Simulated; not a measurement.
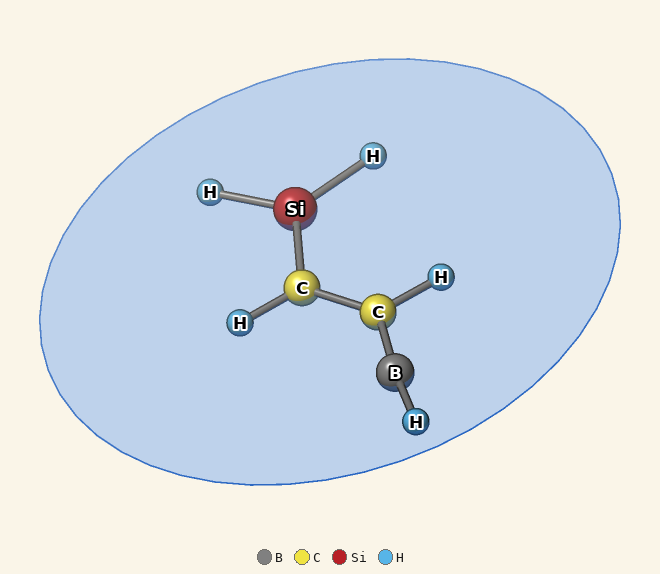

All proper rotation axes (lines) and mirror planes (discs) of the structure are drawn in. Atoms fade into the background with distance from the viewer. The computed structure is the end point of a PBE-D4/def2-SVP optimisation. No frequency run is at hand to confirm it as a minimum.

> Name the symmetry elements and the point group.

It has 1 mirror plane. Point group Cs. The group has 2 operations. The geometry is achiral, and symmetry allows a dipole moment.

The calculation behind this (9 atoms in its input) took 63 s on 2 threads of Intel Xeon at 2.5 GHz. The host was shared with other jobs. The program was a development build.
